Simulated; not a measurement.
# P vacancy in InP: how the atoms around it move

A P vacancy in InP, a crystal with space group F4̄3m: charge state +3, in a supercell of 23 atoms. The atoms were relaxed with r²SCAN.

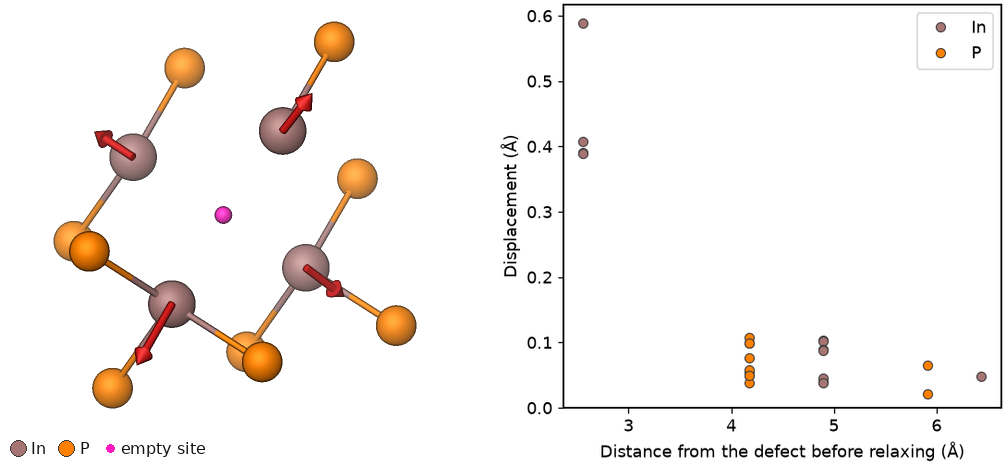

Left: the surroundings of the defect before relaxing, with arrows 3 times as long as the displacements. Right: how far each atom moves.

The nearest neighbours of the empty site are four In. Their distance from it grows from 2.56 to 3.00 Å on average. They don't all do so alike: afterwards they lie between 2.95 and 3.15 Å away. The largest displacement is 0.59 Å; beyond 4.2 Å, half the shortest distance between a defect and its periodic image, no atom moves by more than 0.11 Å.

Cost of the run (relaxation of atoms, r2SCAN, In12P11, 23 atoms, charge +3, k-mesh 2×2×2, cutoff 500 eV): 2.1 min of wall time on 4 threads of Intel Xeon Platinum 8259CL at 2.50GHz (Skylake/Cascade Lake), shared host.
